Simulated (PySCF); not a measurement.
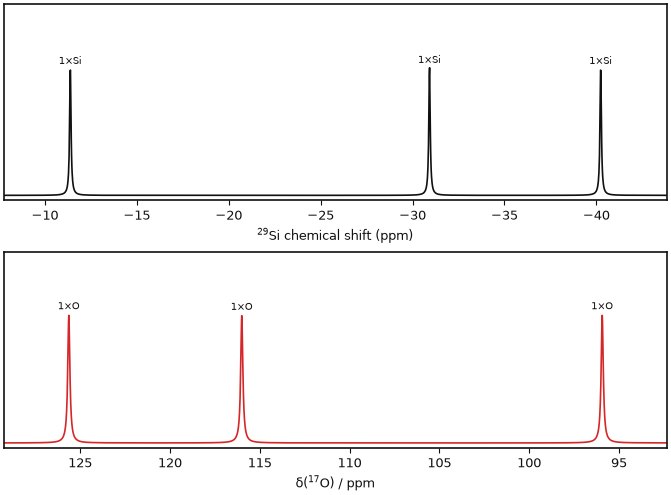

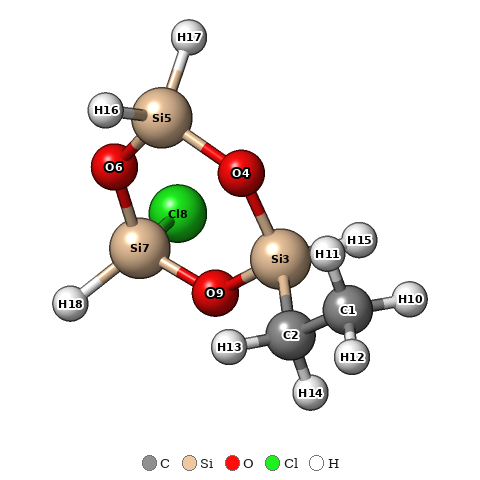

Spectrum and numbered structure of C₂H₉ClO₃Si₃, SMILES CC[Si@@H]1O[SiH2]O[Si@@H](Cl)O1. GIAO shifts, PBE0/pcSseg-1 (IEF-PCM acetonitrile) in PySCF, at a PBE0-D3(BJ)/def2-SVP geometry (no frequency check), against TMS for ²⁹Si and H₂O for ¹⁷O computed at the same level (¹⁷O: a single water molecule, while the usual scale starts at liquid water and gives values some tens of ppm lower). fully decoupled, line heights follow the number of nuclei, widths are arbitrary (no quadrupolar broadening); values of one conformer, averaged over methyl-type rotors and exact or near symmetry; other conformers aren't averaged in.

Q: Assign the ²⁹Si signals to the numbered atoms.

A:
| δ (ppm) | nuclei | atoms |
| --- | --- | --- |
| −11.4 | 1 | Si3 |
| −30.9 | 1 | Si5 |
| −40.2 | 1 | Si7 |

Q: Assign the ¹⁷O signals to the numbered atoms.

A:
| δ (ppm) | nuclei | atoms |
| --- | --- | --- |
| 125.6 | 1 | O9 |
| 116.0 | 1 | O6 |
| 95.9 | 1 | O4 |

Run time: the PBE0/pcSseg-1 NMR shielding run behind this (18 atoms in its input) needed 57 s of wall time on one thread of Arm Neoverse V1, with a peak memory of 1.2 GiB. The host was shared, so the time is rough.
